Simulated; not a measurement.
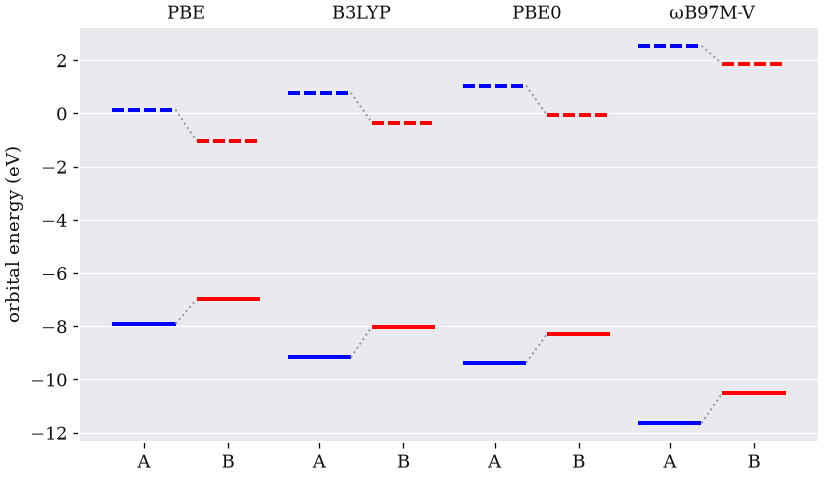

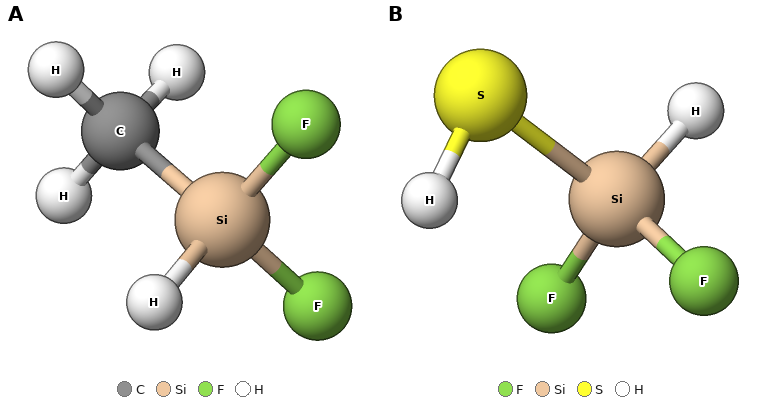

One change: A, CH₄F₂Si (SMILES C[SiH](F)F), becomes B, SiH₂SF₂ (SMILES F[SiH](F)S). CH₃ on Si is replaced by SH. HOMO (solid) and LUMO (dashed) computed in def2-TZVPP at PBE0-D4/def2-TZVP geometries, both minima by their frequencies, gas phase. Empty levels above zero depend strongly on the basis.

What does the change do to HOMO and LUMO?

Answer. PBE: the HOMO rises by 0.92 eV, the LUMO falls by 1.18 eV, and the separation goes from 8.05 to 5.96 eV. B3LYP: the HOMO rises by 1.16 eV, the LUMO falls by 1.13 eV, and the separation goes from 9.95 to 7.66 eV. PBE0: the HOMO rises by 1.09 eV, the LUMO falls by 1.12 eV, and the separation goes from 10.42 to 8.21 eV. ωB97M-V: the HOMO rises by 1.14 eV, the LUMO falls by 0.69 eV, and the separation goes from 14.18 to 12.36 eV.

Do the functionals agree on the effect?

Answer. They agree on the direction for both levels; the HOMO shift lies between 0.92 and 1.16 eV and the LUMO shift between −1.18 and −0.69 eV, while the separations themselves differ by up to 6.4 eV between functionals.
